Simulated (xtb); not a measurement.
**Frequency calculation, with input and output: C$_{2}$H$_{7}$BSi (part 2 of 2)**

Continued. System: C$_{2}$H$_{7}$BSi, SMILES [SiH3]C1BC1. Method: GFN2-xTB (xtb 6.7.1 later snapshot). The geometry was optimised with GFN2-xTB. The settings are looser than a standard set-up, so the numbers are not reference values.

Geometry of the input (Å):
```
Si -0.9193  1.0876  -0.6960
C  -0.3540  -0.4015  0.3083
B  0.7602  -0.3570  1.3535
C  1.0322  -0.9899  -0.0152
H  -1.2505  0.6607  -2.0615
H  -2.1014  1.6842  -0.0673
H  0.1590  2.0800  -0.7645
H  -1.1509  -1.1276  0.4370
H  1.1118  -0.0929  2.4205
H  1.1024  -2.0641  -0.1396
H  1.6106  -0.4796  -0.7752
```

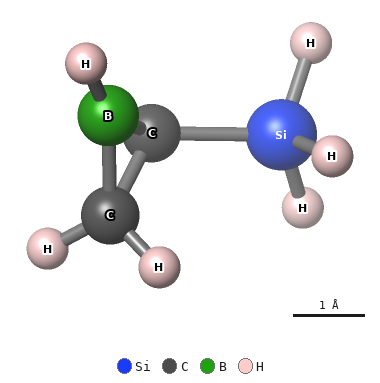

**Figure 1.** The structure as given in the input (ball-and-stick view, seen at a tilt).

## The program's output, continued
```
     #   Z          covCN         q      C6AA      α(0)
     1  14          3.640     0.449    98.880    19.071
     2   6          3.679    -0.197    24.619     7.107
     3   5          2.754     0.237    17.803     7.061
     4   6          3.734    -0.143    23.347     6.896
     5   1          0.917    -0.103     5.659     3.721
     6   1          0.918    -0.112     6.021     3.838
     7   1          0.917    -0.115     6.115     3.868
     8   1          0.925     0.019     2.751     2.594
     9   1          0.944    -0.076     4.773     3.416
    10   1          0.925     0.022     2.707     2.573
    11   1          0.925     0.018     2.763     2.599

 Mol. C6AA /au·bohr⁶  :       1456.906886
 Mol. C8AA /au·bohr⁸  :      44953.756853
 Mol. α(0) /au        :         62.741926

Wiberg/Mayer (AO) data.
largest (>0.10) Wiberg bond orders for each atom

 ---------------------------------------------------------------------------
     #   Z sym  total        # sym  WBO       # sym  WBO       # sym  WBO
 ---------------------------------------------------------------------------
     1  14      3.657 --     7      0.895     5      0.893     6      0.891
                             2      0.891
     2   6      3.926 --     3      1.033     4      0.960     8      0.955
                             1      0.891
     3   5      3.158 --     2      1.033     4      1.015     9      0.975
     4   6      3.934 --     3      1.015    11      0.968    10      0.964
                             2      0.960
     5   1      0.989 --     1      0.893
     6   1      0.987 --     1      0.891
     7   1      0.987 --     1      0.895
     8   1      1.000 --     2      0.955
     9   1      0.994 --     3      0.975
    10   1      1.000 --     4      0.964
    11   1      1.000 --     4      0.968
 ---------------------------------------------------------------------------

Topologies differ in total number of bonds
Writing topology from bond orders to xtbtopo.mol

molecular dipole:
                 x           y           z       tot (Debye)
Molecule has no symmetry elements
It seems to be the C1 point group
 q only:       -0.032       0.114       0.123
   full:        0.018      -0.128       0.033       0.338
molecular quadrupole (traceless):
                xx          xy          yy          xz          yz          zz
 q only:        0.033       0.098      -0.156       0.266      -0.410       0.123
  q+dip:       -0.507       1.523       0.007      -0.473       0.744       0.499
   full:       -0.698       1.480       1.389      -0.663      -0.485      -0.691

           -------------------------------------------------
          |               Frequency Printout                |
           -------------------------------------------------
 projected vibrational frequencies (cm⁻¹)
eigval :       -0.00    -0.00     0.00     0.00     0.00     0.00
eigval :       86.82   183.79   237.59   464.34   527.29   552.08
eigval :      659.94   726.94   751.86   782.99   794.66   803.97
eigval :      891.09   909.05   983.98   999.76  1055.88  1176.75
eigval :     1304.10  1451.00  2227.96  2243.73  2254.54  2772.18
eigval :     2993.02  3031.79  3041.88
 reduced masses (amu)
    1:      3.19    2:      4.98    3:      5.32    4:      5.11    5:      4.61    6:      2.65
    7:      1.11    8:      2.26    9:      2.91   10:      1.13   11:      1.18   12:      1.20
   13:      1.86   14:      1.36   15:      1.38   16:      1.07   17:      1.14   18:      1.05
   19:      2.03   20:      2.41   21:      3.06   22:      1.14   23:      1.55   24:      1.25
   25:      4.02   26:      1.20   27:      1.04   28:      1.03   29:      1.04   30:      1.11
   31:      1.08   32:      1.10   33:      1.06
 IR intensities (km·mol⁻¹)
    1:      0.13    2:      0.00    3:      0.22    4:      0.24    5:      0.58    6:      0.40
    7:      0.27    8:      0.52    9:      0.53   10:     40.77   11:     35.26   12:     49.39
   13:     11.36   14:     13.06   15:     21.49   16:    202.13   17:    537.14   18:    201.01
   19:     66.12   20:     36.85   21:    122.72   22:     42.97   23:     23.06   24:     17.43
   25:     60.82   26:      9.21   27:    374.38   28:    229.63   29:    319.27   30:    152.68
   31:     27.94   32:     40.41   33:     19.56
 Raman intensities (Ä⁴*amu⁻¹)
    1:      0.00    2:      0.00    3:      0.00    4:      0.00    5:      0.00    6:      0.00
    7:      0.00    8:      0.00    9:      0.00   10:      0.00   11:      0.00   12:      0.00
   13:      0.00   14:      0.00   15:      0.00   16:      0.00   17:      0.00   18:      0.00
   19:      0.00   20:      0.00   21:      0.00   22:      0.00   23:      0.00   24:      0.00
   25:      0.00   26:      0.00   27:      0.00   28:      0.00   29:      0.00   30:      0.00
   31:      0.00   32:      0.00   33:      0.00
 output can be read by thermo (or use thermo option).
 writing <g98.out> molden fake output.
 recommended (thermochemical) frequency scaling factor: 1.0
           -------------------------------------------------
          |             Thermodynamic Functions             |
           -------------------------------------------------

c1  symmetry found (for desy threshold:  0.10E+00) used in thermo

          ...................................................
          :                      SETUP                      :
          :.................................................:
          :  # frequencies                          27      :
          :  # imaginary freq.                       0      :
          :  linear?                             false      :
          :  only rotor calc.                    false      :
          :  symmetry                               c1      :
          :  rotational number                       1      :
          :  scaling factor                  1.0000000      :
          :  rotor cutoff                   50.0000000 cm⁻¹ :
          :  imag. cutoff                  -20.0000000 cm⁻¹ :
          :.................................................:

    mode    ω/cm⁻¹     T·S(HO)/kcal·mol⁻¹    T·S(FR)/kcal·mol⁻¹   T·S(vib)
   ------------------------------------------------------------------------
       1     86.82    -1.11225 ( 90.09%)    -0.89255 (  9.91%)    -1.09048
       2    183.79    -0.68262 ( 99.46%)    -0.67065 (  0.54%)    -0.68256
       3    237.59    -0.54288 ( 99.80%)    -0.59465 (  0.20%)    -0.54298
   ------------------------------------------------------------------------

   temp. (K)  partition function   enthalpy   heat capacity  entropy
                                   cal/mol     cal/K/mol   cal/K/mol   J/K/mol
 298.15  VIB   11.9                 2078.216     16.121     11.811
         ROT  0.648E+05              888.727      2.981     24.996
         INT  0.768E+06             2966.943     19.102     36.808
         TR   0.179E+26             1481.212      4.968     38.654
         TOT                        4448.1555    24.0700    75.4612   315.7299

       T/K    H(0)-H(T)+PV         H(T)/Eh          T*S/Eh         G(T)/Eh
   ------------------------------------------------------------------------
    298.15    0.708859E-02    0.843390E-01    0.358541E-01    0.484849E-01
   ------------------------------------------------------------------------

         :::::::::::::::::::::::::::::::::::::::::::::::::::::
         ::                  THERMODYNAMIC                  ::
         :::::::::::::::::::::::::::::::::::::::::::::::::::::
         :: total free energy         -10.699059668673 Eh   ::
         ::.................................................::
         :: total energy              -10.747544599456 Eh   ::
         :: zero point energy           0.077250417031 Eh   ::
         :: G(RRHO) w/o ZPVE           -0.028765486248 Eh   ::
         :: G(RRHO) contrib.            0.048484930783 Eh   ::
         :::::::::::::::::::::::::::::::::::::::::::::::::::::

           -------------------------------------------------
          | TOTAL ENERGY              -10.747544599456 Eh   |
          | TOTAL ENTHALPY            -10.663205595415 Eh   |
          | TOTAL FREE ENERGY         -10.699059668673 Eh   |
          | GRADIENT NORM               0.000022471614 Eh/α |
          | HOMO-LUMO GAP               3.428315178771 eV   |
           -------------------------------------------------

------------------------------------------------------------------------
------------------------------------------------------------------------
 total:
 *  cpu-time:     0 d,  0 h,  0 min,  0.277 sec
 * ratio c/w:     1.000 speedup
 SCF:
 *  cpu-time:     0 d,  0 h,  0 min,  0.007 sec
 * ratio c/w:     0.998 speedup
 analytical hessian:
 *  cpu-time:     0 d,  0 h,  0 min,  0.259 sec
 * ratio c/w:     1.000 speedup
```

## File vibspectrum
```
$vibrational spectrum
#  mode     symmetry     wave number   IR intensity    selection rules
#                         cm**(-1)      (km*mol⁻¹)        IR
     1                      -0.00         0.00000          -
     2                      -0.00         0.00000          -
     3                       0.00         0.00000          -
     4                       0.00         0.00000          -
     5                       0.00         0.00000          -
     6                       0.00         0.00000          -
     7        a             86.82         0.26761         YES
     8        a            183.79         0.51835         YES
     9        a            237.59         0.53014         YES
    10        a            464.34        40.77327         YES
    11        a            527.29        35.25560         YES
    12        a            552.08        49.39368         YES
    13        a            659.94        11.36226         YES
    14        a            726.94        13.05803         YES
    15        a            751.86        21.48569         YES
    16        a            782.99       202.13190         YES
    17        a            794.66       537.13527         YES
    18        a            803.97       201.00703         YES
    19        a            891.09        66.11756         YES
    20        a            909.05        36.84578         YES
    21        a            983.98       122.72474         YES
    22        a            999.76        42.96863         YES
    23        a           1055.88        23.06339         YES
    24        a           1176.75        17.43268         YES
    25        a           1304.10        60.81561         YES
    26        a           1451.00         9.21033         YES
    27        a           2227.96       374.38441         YES
    28        a           2243.73       229.62823         YES
    29        a           2254.54       319.26766         YES
    30        a           2772.18       152.68472         YES
    31        a           2993.02        27.94003         YES
    32        a           3031.79        40.41003         YES
    33        a           3041.88        19.56078         YES
$end
```

## Standard error
```
normal termination of xtb
```

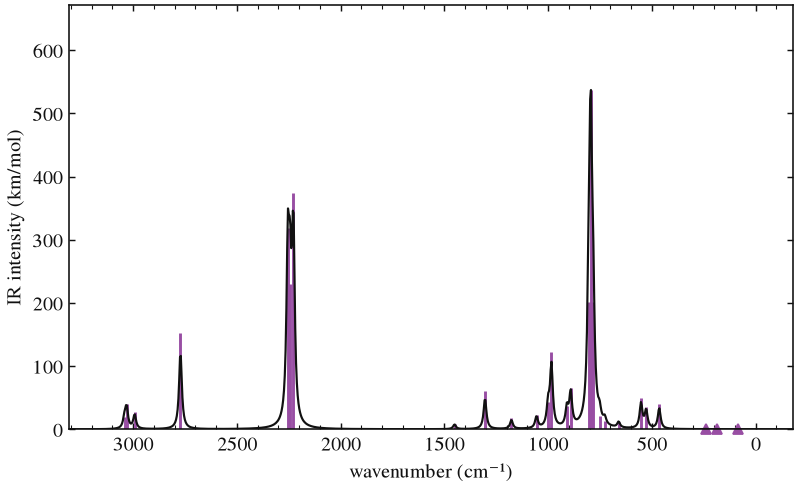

**Figure 2.** Harmonic infrared spectrum, unscaled: sticks (degenerate modes added up, dark ones marked on the axis) with a Lorentzian envelope of 16 cm⁻¹ full width, scaled to the tallest stick. 27 modes from 87 to 3042 cm⁻¹, none imaginary. The strongest line is at 795 cm⁻¹ (537 km/mol).
